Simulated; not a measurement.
**O on Mg(0001): change of the work function**

How does O on the fcc site change the work function of Mg(0001) as the layer fills?

Calculated with an electronic-structure code; plane-wave DFT, PBE, built-in PAW.

### 1. The starting structure

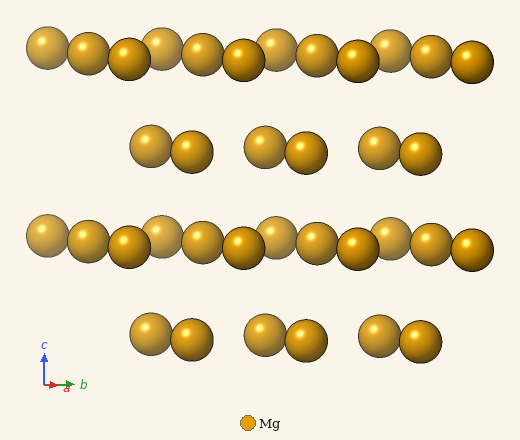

The cell as given, from the side, with the c axis up (magnesium orange). 2×3×1 cells are drawn. Some periodic images of atoms are drawn too.

The cell holds 4 atoms: 4 Mg. Cell: a = 3.210 Å, b = 3.210 Å, c = 25.820 Å, α = 90.0°, β = 90.0°, γ = 60.0°. Vacuum lies along c.

Coordinates:

```cif
data_structure
_symmetry_space_group_name_H-M 'P 1'
_symmetry_Int_Tables_number 1
_cell_length_a 3.2100
_cell_length_b 3.2100
_cell_length_c 25.8196
_cell_angle_alpha 90.000
_cell_angle_beta 90.000
_cell_angle_gamma 60.000
_cell_volume 230.40
loop_
_atom_site_label
_atom_site_type_symbol
_atom_site_fract_x
_atom_site_fract_y
_atom_site_fract_z
_atom_site_occupancy
Mg1 Mg 0.66667 0.66667 0.34857 1
Mg2 Mg 0.00000 0.00000 0.44952 1
Mg3 Mg 0.66667 0.66667 0.55048 1
Mg4 Mg 0.00000 0.00000 0.65143 1
```

### 2. The clean slab

The bare slab comes first, as the zero from which every change is counted. The two lowest layers are held at bulk places and the upper ones relax. The dipole correction removes the false field that a one-sided slab makes across the periodic vacuum, so each face gets a flat vacuum level of its own.

input.yaml

```yaml
crystal:
  lattice:
    - [3.21, 0.0, 0.0]
    - [1.605, 2.7799415461, 0.0]
    - [0.0, 0.0, 25.81956]
  atoms:
    - { symbol: Mg, position: [0.6666666667, 0.6666666667, 0.3485729424] }
    - { symbol: Mg, position: [0.0, 0.0, 0.4495243141] }
    - { symbol: Mg, position: [0.6666666667, 0.6666666667, 0.5504756859] }
    - { symbol: Mg, position: [0.0, 0.0, 0.6514270576] }
kpoints:
  mp_grid: { grid: [12, 12, 1] }
hamiltonian:
  xc: pbe
scf:
  occupations: { method: fermi_dirac, width: 0.1 }
  convergence: { dr2_threshold: 1.0e-08 }
efield:
  axis: 3
  dipole_correction: true
  ramp_position: 0.97
  ramp_width: 0.06
relax:
  f_tol: 0.02
  max_steps: 60
  constraints: [{ sites: [0, 1] }]
output:
  write_potential: true
  write_density: true
  volumetric_format: npy
```

Run with:

```
$ dft run input.yaml --threads 4 --pin off --max-ram 16384MiB --backend cpu --events-out ev --progress --plain --runs-dir out
```

Numbers of over 12 decimals in the logs are rounded to 6 here.

Log:

```text
Engine: dft, x86_64-unknown-linux-gnu
Pseudopotentials: kind: paw
Pseudopotential: Mg, paw, valence charge 10, recommended cutoff 420 eV (normal), Mg.paw
Functional definition: PBE
  parameter kappa = 0.804
  parameter beta = 0.066725
  exchange = pbe_x(kappa = kappa, mu = beta*pi^2/3)
  correlation = pbe_c(beta = beta)
Crystal: 4 atoms, lattice volume = 230.404 Å³
Basis set: ecut = 420 eV, 4575 PW (Γ), exchange–correlation on 48×48×360 points (8 copies of the dense FFT grid, shifted against one another)
Bands: 24, of which v1, the nominal top of the filled ones, is band 20 counted from 1 (19 counted from 0)
Symmetry: 6 space group operations
k-points: 19 of 144 (time reversal used)
Non-local potential: Mg, projectors of the file, l = 0: 3, l = 1: 2, l = 2: 1
PAW form: soft (Blöchl's): semilocal exchange-correlation on the pseudo side does not see the compensation charge
PAW one-centre angular grid: Mg, 110 points (default); XC on 64 Gauss nodes
Initial density: superposition of atomic densities (neutral atoms: chi_scale 0, normalization atom), corrected by the library's trained network
Initial wavefunctions: pseudopotential atomic-orbital guess
Functional: x = pbe(κ = 0.804, μ = 0.219515), c = pbe(β = 0.066725)
SCF iter   1: F=—  HF=-7694.613554 eV  |F-HF|=—  |Δ(HF+E_count)|=         —  Δρ=7.47e-4  dr2=5.39e-3  ethr=1.77e-3  p=0.000 e·Å  D=6.17e-14 V/Å  ΔV_dip=-0.00 eV  dr2_dipole=1.19e-8  V_vac-E_F(+/−)=3.79/3.79 eV  ⟨swp⟩=8.1  Hψ=2477  notcnv=0
efield: sawtooth ramp at fractional position 0.9700 (set: `efield.ramp_position`, or a place that a band, a saddle search or an elastic batch's reference lends), width 0.0600; the density the first Hamiltonian is built on has a dipole p = 0.000 e·Å; the dipole correction subtracts the counter field D = 6.17e-14 V/Å, which shifts the + side's vacuum level by -0.00 eV against the − side's; the planar-averaged density in the ramp window peaks in size at 1.5e-5 e/Å³
preconditioner: auto → LDOS  [metal: Δε(μ)=0.163 eV  Ē_g=4.548 eV  σ=0.100 eV  W_gap=0.39  n_scr=16 (ndim 8)  ℏωp=6.9 eV  f_vac=0.528  D(μ)=2.23/eV (n_scr^D=10)  β→1.0]
SCF iter   2: F=—  HF=-7694.613892 eV  |F-HF|=—  |Δ(HF+E_count)|=   3.38e-4  Δρ=2.82e-4  dr2=3.90e-4  ethr=1.35e-5  p=0.000 e·Å  D=1.21e-5 V/Å  ΔV_dip=-0.00 eV  dr2_dipole=1.37e-8  V_vac-E_F(+/−)=3.82/3.82 eV  ⟨swp⟩=2.1  Hψ=706  notcnv=0
SCF iter   3: F=—  HF=-7694.613923 eV  |F-HF|=—  |Δ(HF+E_count)|=   3.11e-5  Δρ=9.30e-5  dr2=4.23e-5  ethr=9.74e-7  p=-0.000 e·Å  D=-6.52e-8 V/Å  ΔV_dip=0.00 eV  dr2_dipole=1.70e-10  V_vac-E_F(+/−)=3.80/3.80 eV  ⟨swp⟩=2.3  Hψ=617  notcnv=0
SCF iter   4: F=—  HF=-7694.613945 eV  |F-HF|=—  |Δ(HF+E_count)|=   2.23e-5  Δρ=2.68e-5  dr2=4.91e-6  ethr=1.06e-7  p=-0.000 e·Å  D=-1.78e-7 V/Å  ΔV_dip=0.00 eV  dr2_dipole=5.24e-11  V_vac-E_F(+/−)=3.79/3.79 eV  ⟨swp⟩=2.0  Hψ=527  notcnv=0
SCF iter   5: F=—  HF=-7694.613928 eV  |F-HF|=—  |Δ(HF+E_count)|=   1.74e-5  Δρ=6.90e-6  dr2=4.92e-7  ethr=1.23e-8  p=-0.000 e·Å  D=-1.84e-7 V/Å  ΔV_dip=0.00 eV  dr2_dipole=5.56e-11  V_vac-E_F(+/−)=3.79/3.79 eV  ⟨swp⟩=2.1  Hψ=509  notcnv=0
SCF iter   6: F=—  HF=-7694.613928 eV  |F-HF|=—  |Δ(HF+E_count)|=   2.89e-7  Δρ=1.60e-6  dr2=2.03e-8  ethr=1.23e-9  p=-0.000 e·Å  D=-8.62e-8 V/Å  ΔV_dip=0.00 eV  dr2_dipole=1.50e-12  V_vac-E_F(+/−)=3.79/3.79 eV  ⟨swp⟩=2.0  Hψ=530  notcnv=0
SCF iter   7: F=-7694.613928 eV  HF=-7694.613928 eV  |F-HF|=7.52e-10  |Δ(HF+E_count)|=   7.85e-9  Δρ=3.80e-7  dr2=3.40e-10  ethr=2.50e-11  p=-0.000 e·Å  D=-4.11e-9 V/Å  ΔV_dip=0.00 eV  dr2_dipole=3.69e-13  V_vac-E_F(+/−)=3.79/3.79 eV  ⟨swp⟩=8.7  Hψ=2637  notcnv=0
SCF 1 converged in 7 iterations: F = -7694.613928 eV  dr2 = 3.40e-10
  greatest PAW one-centre occupation: 1.000 electrons in one spin orbital (limit 2), on the Mg atom at site 2 (counted from 0), in its partial waves of l = 0
relax step   1: F+E_penalty+E_count = -7694.61392834 eV  Δ(F+E_penalty+E_count) = +0.000e0 eV  max|allowed force component| = 4.415e-2 eV/Å  Δτ_max = 0.0000 Å  (7 SCF iters, accepted)
Initial density: handed on by an earlier stage of this run
Initial wavefunctions: those handed on with the density
iter 1 solved again at ethr=7.55e-6 eV; its pass at ethr=3.10e-3 eV (dr2=3.02e-3 eV) is discarded
SCF iter   1: F=—  HF=-7694.614720 eV  |F-HF|=—  |Δ(HF+E_count)|=         —  Δρ=2.19e-4  dr2=9.85e-4  ethr=7.55e-6  p=-0.000 e·Å  D=-2.04e-8 V/Å  ΔV_dip=0.00 eV  dr2_dipole=5.18e-5  V_vac-E_F(+/−)=3.79/3.79 eV  ⟨swp⟩=2.3  Hψ=1585  notcnv=0
efield: sawtooth ramp at fractional position 0.9700 (set: `efield.ramp_position`, or a place that a band, a saddle search or an elastic batch's reference lends), width 0.0600; the density the first Hamiltonian is built on has a dipole p = -0.000 e·Å; the dipole correction subtracts the counter field D = -2.04e-8 V/Å, which shifts the + side's vacuum level by +0.00 eV against the − side's; the planar-averaged density in the ramp window peaks in size at 3.7e-7 e/Å³
preconditioner: auto → LDOS  [metal: Δε(μ)=0.173 eV  Ē_g=4.535 eV  σ=0.100 eV  W_gap=0.41  n_scr=16 (ndim 8)  ℏωp=6.9 eV  f_vac=0.529  D(μ)=2.24/eV (n_scr^D=10)  β→1.0]
SCF iter   2: F=—  HF=-7694.614662 eV  |F-HF|=—  |Δ(HF+E_count)|=   5.88e-5  Δρ=7.35e-5  dr2=3.77e-5  ethr=2.46e-6  p=-0.000 e·Å  D=-6.75e-5 V/Å  ΔV_dip=0.00 eV  dr2_dipole=1.71e-6  V_vac-E_F(+/−)=3.79/3.79 eV  ⟨swp⟩=2.0  Hψ=503  notcnv=0
SCF iter   3: F=—  HF=-7694.614690 eV  |F-HF|=—  |Δ(HF+E_count)|=   2.79e-5  Δρ=2.08e-5  dr2=3.89e-6  ethr=9.43e-8  p=0.000 e·Å  D=9.60e-5 V/Å  ΔV_dip=-0.00 eV  dr2_dipole=1.78e-10  V_vac-E_F(+/−)=3.79/3.79 eV  ⟨swp⟩=2.0  Hψ=776  notcnv=0
SCF iter   4: F=—  HF=-7694.614664 eV  |F-HF|=—  |Δ(HF+E_count)|=   2.54e-5  Δρ=5.71e-6  dr2=4.01e-7  ethr=9.72e-9  p=0.000 e·Å  D=1.11e-4 V/Å  ΔV_dip=-0.00 eV  dr2_dipole=1.70e-8  V_vac-E_F(+/−)=3.79/3.79 eV  ⟨swp⟩=2.0  Hψ=522  notcnv=0
SCF iter   5: F=-7694.614664 eV  HF=-7694.614664 eV  |F-HF|=2.86e-9  |Δ(HF+E_count)|=   3.01e-8  Δρ=1.43e-6  dr2=7.87e-9  ethr=2.50e-11  p=0.000 e·Å  D=1.31e-4 V/Å  ΔV_dip=-0.00 eV  dr2_dipole=1.10e-9  V_vac-E_F(+/−)=3.79/3.79 eV  ⟨swp⟩=7.8  Hψ=2951  notcnv=0
SCF 2 converged in 5 iterations: F = -7694.614664 eV  dr2 = 7.87e-9
  greatest PAW one-centre occupation: 1.000 electrons in one spin orbital (limit 2), on the Mg atom at site 1 (counted from 0), in its partial waves of l = 0
relax step   2: F+E_penalty+E_count = -7694.61466413 eV  Δ(F+E_penalty+E_count) = -7.358e-4 eV  max|allowed force component| = 1.544e-2 eV/Å  Δτ_max = 0.0287 Å  (5 SCF iters, accepted)
NSCF: frozen V_eff on 19 k-points
the band table was solved once a step of the walk had ended and its energy, with any forces and stress, was formed, with the checks that follow a solve (2497 applications of the Hamiltonian). They found nothing against the state; the energy, forces and stress were not computed again (output.eigenvalues in the input reference)
WARN: The output density's exchange-correlation potential varies sharply where the density is thin. Do not read a vacuum level from v_tot or v_xc, or from such a field of the output density. On a cell that repeats whose density bears no net charge and no dipole along the vacuum's axis use v_es (v_loc + v_h of the components); under efield.dipole_correction with no amplitude use v_es + v_field, which holds any externa [...]
SCF converged after 5 iterations
Free energy (F): -7694.614664 eV
Harris-Foulkes:  -7694.614664 eV  (|F-HF|=2.86e-9)
Internal energy: -7694.543245 eV  (E = F + TS)
E sigma→0 (E₀):  -7694.578954 eV
Entropy (-TS):   -0.071420 eV (-17.855 meV/atom)
Fermi energy:    0.029478 eV
Dipole field:    D = 0.000172 V/Å  (p = 0.000220 e·Å, saw-weighted, corrected)
Work function:   Φ+ = 3.7873 eV   Φ− = 3.7918 eV
Levels:          The Fermi level and band energies are counted from a zero that moves with the ramp; work functions are not
--- Per-component energies (eV) ---
  E_band       = -1655.090318
  E_kinetic    = 297.500952
  E_local      = -32041.579315  (includes V_loc(G=0)·N_el)
  E_nonlocal   = 383.077104
  E_hartree    = 14982.417484
  E_xc         = -112.093321
  E_vxc        = -144.525410  (∫ρ·V_xc dr)
  E_paw        = -1170.697245  (= ΣΔE_a)
  E_vpaw       = -114.398192  (= ΣTr[D̂ρ^β])
  E_aug_tail   = -0.000015  (compensation charges beyond the density's cutoff)
  E_efield     = 0.000000  (sawtooth field / dipole correction)
  E_vefield    = -0.000058  (∫n·V_field dr)
  E_ewald      = 9966.831111
  E_smearing   = -0.071420  (= −TS)
  E_closure    = -0.000000  (closes the sum)
  Σ components = -7694.614664   (vs F -7694.614664, Δ=0.00e0)
--- Forces (eV/Å), atoms counted from 1 ---
  atom   1  Mg    -0.00000000     0.00000000    -0.04352533
  atom   2  Mg     0.00000000    -0.00000000     0.03942641
  atom   3  Mg    -0.00000000     0.00000000    -0.01135308
  atom   4  Mg     0.00000000    -0.00000000     0.01543571
  max |Σ_I F_I| component: 1.63e-5 eV/Å
--- Band table (eV; the first three rows and the last of 19) ---
  k-point 0: bands = [... 16 lower, -6.5118, -5.7358, -4.4563, -2.7079, -0.9499, 1.2324, 2.8336, 3.6962]
  k-point 1: bands = [... 16 lower, -6.3761, -5.6010, -4.3227, -2.5750, -0.8237, 1.3598, 2.9633, 3.8279]
  k-point 2: bands = [... 16 lower, -5.9704, -5.1979, -3.9232, -2.1781, -0.4451, 1.7374, 3.3475, 4.2198]
  k-point 18: bands = [... 16 lower, -0.2640, -0.2571, -0.2503, 0.4095, 0.4203, 0.4303, 1.5893, 2.1911]
--- Relaxed structure (2 steps of the walk, 2 accepted, 0 SCFs on fresh bases) ---
  F+E_penalty+E_count = -7694.61466413 eV   max|allowed force component| = 1.544e-2 eV/Å
  atoms:
    - { symbol: Mg, position: [0.666667, 0.666667, 0.348573] }
    - { symbol: Mg, position: [0.0, 0.0, 0.449524] }
    - { symbol: Mg, position: [0.666667, 0.666667, 0.550673] }
    - { symbol: Mg, position: [0, 0, 0.652538] }
```

The job ended after 5.3 s (4 threads of Intel Xeon Platinum 8259CL at 2.50GHz (Skylake/Cascade Lake), shared host; peak memory 0.59 GiB).

The steps of the relaxation:

| step | energy less that of the first step (eV) | largest force component (eV/Å) |
| --- | --- | --- |
| 1 | 0.0000 | 0.0442 |
| 2 | -0.0007 | 0.0154 |

Forces are held to the 6 operations that the run works with; a distortion that breaks them can't arise in this run.

The atoms that moved most (Å):

| atom | dx | dy | dz | length |
| --- | --- | --- | --- | --- |
| Mg4 | 0.000 | 0.000 | 0.029 | 0.029 |
| Mg3 | 0.000 | 0.000 | 0.005 | 0.005 |

Final coordinates:

```xyz
4
Lattice="3.2100 0.0000 0.0000 1.6050 2.7799 0.0000 0.0000 0.0000 25.8196" Properties=species:S:1:pos:R:3
Mg    3.2100    1.8533    9.0000
Mg    0.0000    0.0000   11.6065
Mg    3.2100    1.8533   14.2181
Mg    0.0000    0.0000   16.8482
```

This step gave:

- energy at zero smearing: -7694.5790 eV
- work function, upper face: 3.787 eV
- dipole along the normal: 2.20e-4 e·Å

Running mean over 2.60652 Å of the planar mean; the ramp of the sawtooth is left out. Electron's electrostatic potential energy less the Fermi level against z:

| z (Å) | electron's electrostatic potential energy less the Fermi level (eV) |
| --- | --- |
| 4 | 3.79 |
| 5 | 3.78 |
| 6 | 3.64 |
| 7 | 2.60 |
| 8 | -2.09 |
| 9 | -4.02 |
| 10 | -4.04 |
| 11 | -4.01 |
| 12 | -3.99 |
| 13 | -3.98 |
| 14 | -4.00 |
| 15 | -3.95 |
| 16 | -3.97 |
| 17 | -3.95 |
| 18 | -1.31 |
| 19 | 2.90 |
| 20 | 3.68 |
| 21 | 3.78 |
| 22 | 3.79 |

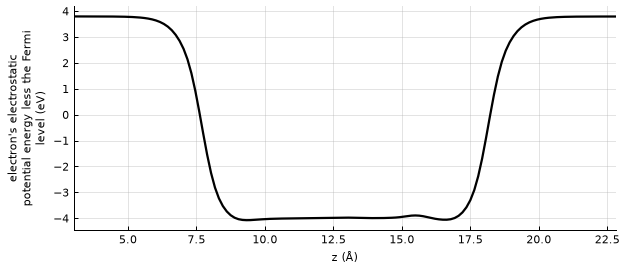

Electron's electrostatic potential energy less the Fermi level against z.

The relaxation took 2 steps and lowered the energy by 7.4e-4 eV; the largest force on the free atoms ends at 0.015 eV/Å.

The work function of the upper face is 3.79 eV.

(Part 1 of 4 ends here.)

[Logs are printed without paths, hosts, clocks, repeated set-up lines and the standing remarks that a program may print on its own settings, such as how far it seeks lower states.]

[Hosts, paths, dates, database ids (printed as entryN), source tags and the programs' standing remarks are cut or masked in the printed files.]

[Maps of the electrostatic potential energy from the program leave out the sawtooth potential of an applied field or a dipole correction, so their vacuum need not be flat; planar profiles and work functions include it.]
